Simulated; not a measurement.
# Ba on the Ta(110) surface

Ba atoms on one face of a Ta(110) slab of four planes, one for every four atoms of the outermost plane. The atoms were relaxed with PBE. Deeper planes are drawn paler.

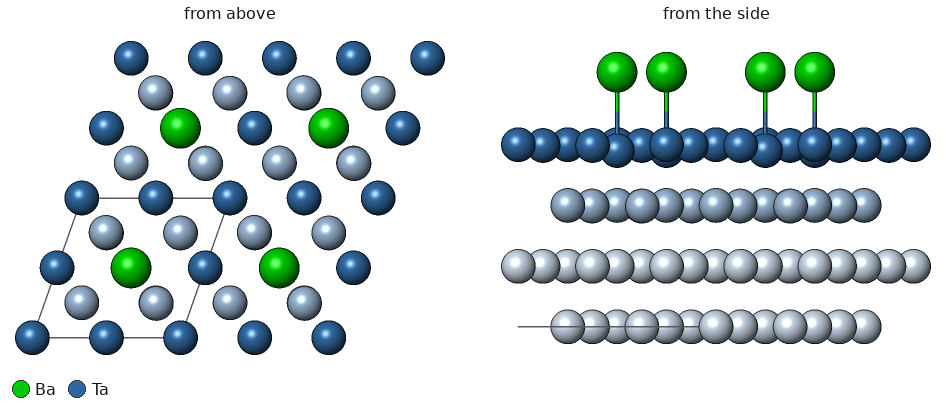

Each Ba sits on top of one atom, 2.88 Å above the outermost plane of Ta, with Ba–Ta distances of 3.03 Å. Whether another site would be lower in energy isn't told by this run.

Run time: 5.4 min on 8 threads of Arm Neoverse V2, shared host (relaxation of atoms and DOS, PBE, BaTa16, 17 atoms, k-mesh 6×6×1, cutoff 420 eV).
